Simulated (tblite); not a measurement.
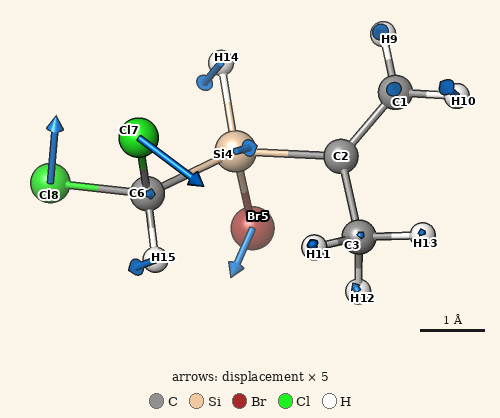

This is a relaxation of C4H7BrCl2Si. The starting structure is drawn; blue arrows show the displacements, 5 times their true length. The two geometries are superimposed by the best rigid fit.

The picture is a ball-and-stick view, seen from a free direction.

Method: GFN2-xTB geometry optimisation, gas phase (tblite). 

### What happened in the run?

The largest move after the best rigid fit is that of Cl7, 0.27 Å. By element the largest moves are Cl 0.27 Å, H 0.21 Å, Br 0.18 Å, Si 0.12 Å, C 0.07 Å. Some distances before and after: Si4–C6 1.841 → 1.923 Å, Si4–H14 1.486 → 1.451 Å, Si4–Br5 2.251 → 2.220 Å, C3–H13 1.108 → 1.087 Å. Among the angles between lasting bonds that change: C2–Si4–H14 108.2° → 116.3°, Br5–Si4–C6 109.8° → 104.2°, C2–Si4–C6 113.9° → 109.9°. After 78 geometry steps the energy has fallen by 0.162 eV.

Time and hardware: the GFN2-xTB geometry optimisation behind this (15 atoms in its input) needed 1.4 s of wall time on one thread of Arm Neoverse N1, with a peak memory of 0.18 GiB. The host was shared with other jobs.
